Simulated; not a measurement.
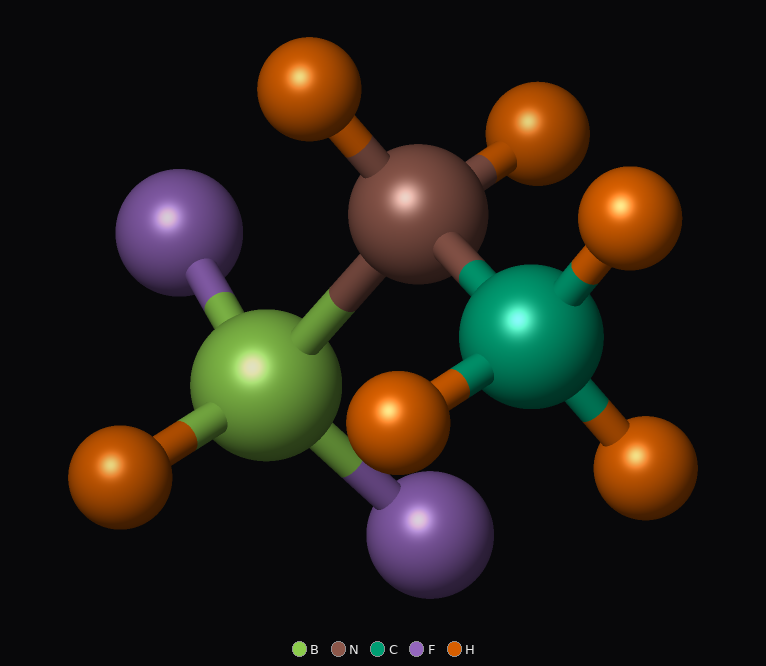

The picture shows a molecular structure as a ball-and-stick model. Every bond is drawn as one stick, whatever its order.

The computed structure is the end point of a PBE0-D4/def2-TZVP optimisation.

Identify the structure.

It has 11 atoms: 1 carbon, 6 hydrogen, 1 boron, 2 fluorine and 1 nitrogen (CH6BF2N). This geometry has C1 symmetry. Coordination: 1 B tetrahedral; 1 N tetrahedral; 1 C tetrahedral.

The parts below concern this one geometry. Atoms keep their numbers from picture to picture.

Geometry

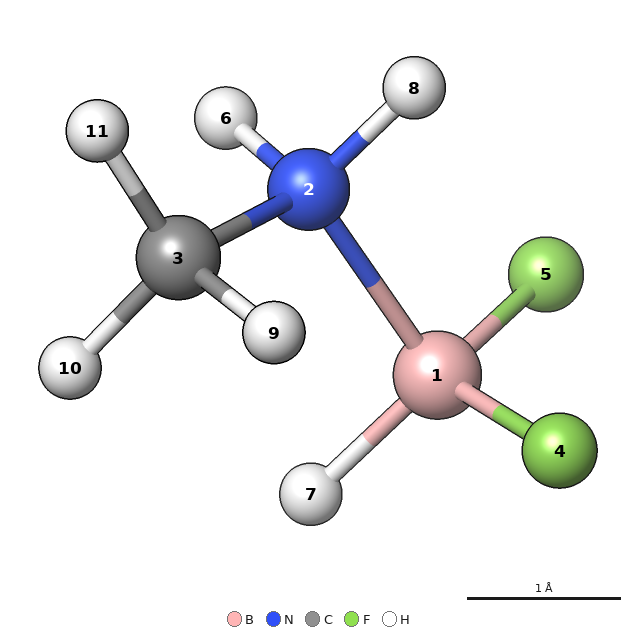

Atoms carry their numbers in the input.

What are the angles N2–B1–F4, N2–B1–F5, N2–B1–H7, F4–B1–F5, F4–B1–H7, F5–B1–H7, B1–N2–C3, B1–N2–H6, B1–N2–H8, C3–N2–H6, C3–N2–H8, N2–C3–H9, N2–C3–H10, N2–C3–H11?

```
    angle  degrees
 N2–B1–F4    103.8
 N2–B1–F5    103.1
 N2–B1–H7    106.1
 F4–B1–F5    112.9
 F4–B1–H7    114.6
 F5–B1–H7    114.8
 B1–N2–C3    114.0
 B1–N2–H6    107.4
 B1–N2–H8    106.2
 C3–N2–H6    111.1
 C3–N2–H8    110.8
 N2–C3–H9    108.3
N2–C3–H10    108.5
N2–C3–H11    111.6
```

Thermal motion

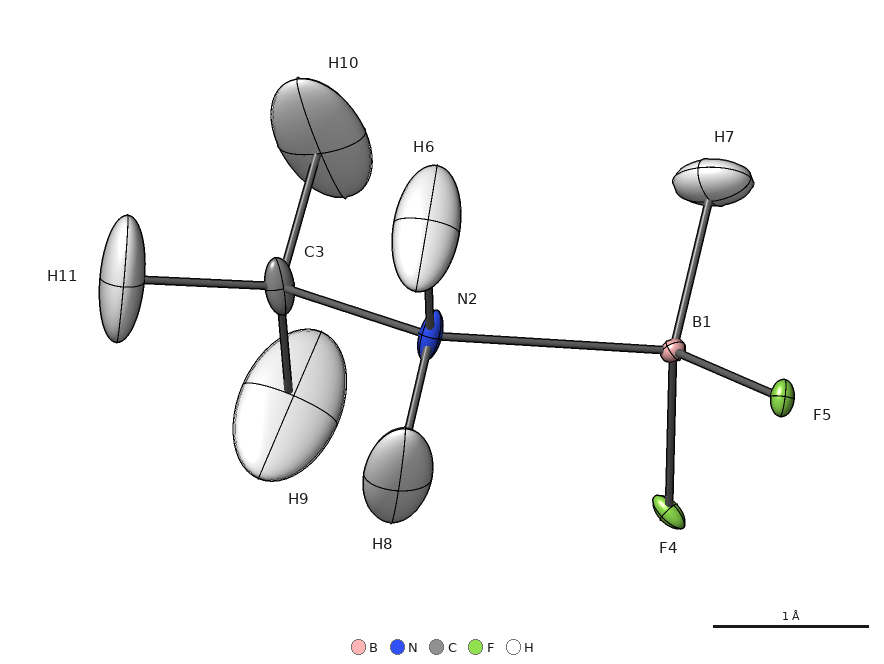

Displacement ellipsoids at the 50 % level, from the internal vibrations of the free molecule (harmonic, no overall translation or rotation; no half-axis is drawn under 0.075 Å). Vibrations computed with RKS PBE0-D4/def2-TZVP. Temperature: 298 K.

List U_eq and the three principal root-mean-square amplitudes for each kind of atom.

```json
{"atom": "B1", "U_eq (Å²)": "0.0024", "rms amplitudes (Å)": "0.040, 0.050, 0.056"}
{"atom": "N2", "U_eq (Å²)": "0.0055", "rms amplitudes (Å)": "0.038, 0.052, 0.111"}
{"atom": "C3", "U_eq (Å²)": "0.0070", "rms amplitudes (Å)": "0.037, 0.064, 0.125"}
{"atom": "F4", "U_eq (Å²)": "0.0038", "rms amplitudes (Å)": "0.034, 0.048, 0.090"}
{"atom": "F5", "U_eq (Å²)": "0.0033", "rms amplitudes (Å)": "0.033, 0.051, 0.079"}
{"atom": "H6", "U_eq (Å²)": "0.0381", "rms amplitudes (Å)": "0.082, 0.138, 0.297"}
{"atom": "H7", "U_eq (Å²)": "0.0194", "rms amplitudes (Å)": "0.088, 0.139, 0.176"}
{"atom": "H8", "U_eq (Å²)": "0.0393", "rms amplitudes (Å)": "0.084, 0.143, 0.301"}
{"atom": "H9", "U_eq (Å²)": "0.0655", "rms amplitudes (Å)": "0.086, 0.213, 0.379"}
{"atom": "H10", "U_eq (Å²)": "0.0658", "rms amplitudes (Å)": "0.083, 0.189, 0.393"}
{"atom": "H11", "U_eq (Å²)": "0.0348", "rms amplitudes (Å)": "0.093, 0.148, 0.272"}
```

Vibrations

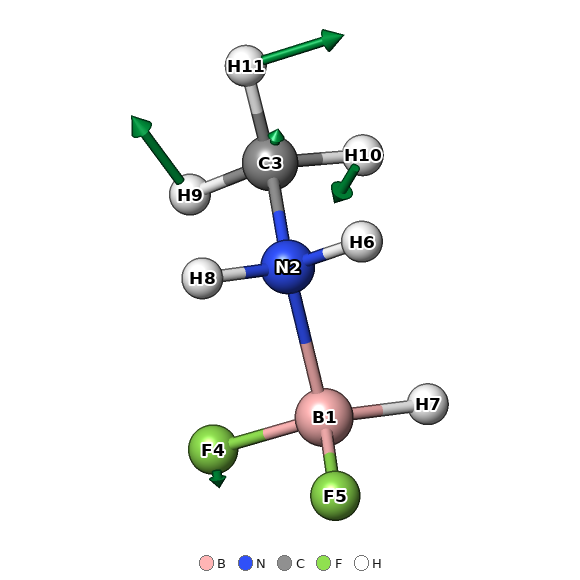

The arrows show one normal mode. Harmonic vibrations computed with RKS PBE0-D4/def2-TZVP at a stationary point of the same level.

Question: What kind of motion is it?

Answer: A torsion or out-of-plane motion in which bond lengths and bond angles hardly change.

Question: Estimate its harmonic wavenumber.

Answer: 189 cm⁻¹; it is mode 2 of 27 counted from the lowest.

Electronic properties

Method: RKS CAM-B3LYP-D4/def2-TZVPP.

Question: What is the dispersion correction?

Answer: −12.9 kJ/mol.

Wall times with 11 atoms in the input: CAM-B3LYP-D4/def2-TZVPP, 2.3 s; PBE0-D4/def2-TZVP, 40 s; PBE0-D4/def2-TZVP vibrational analysis, 1.9 min. They ran on 4 threads of Arm Neoverse V1. Launch command: `dft run in.yaml --threads 4 --pin off --events-out ev --progress --plain --max-ram 9574MiB`. Each time covers all that its run computed. The hosts were shared, so the times are rough. The program was a development build.
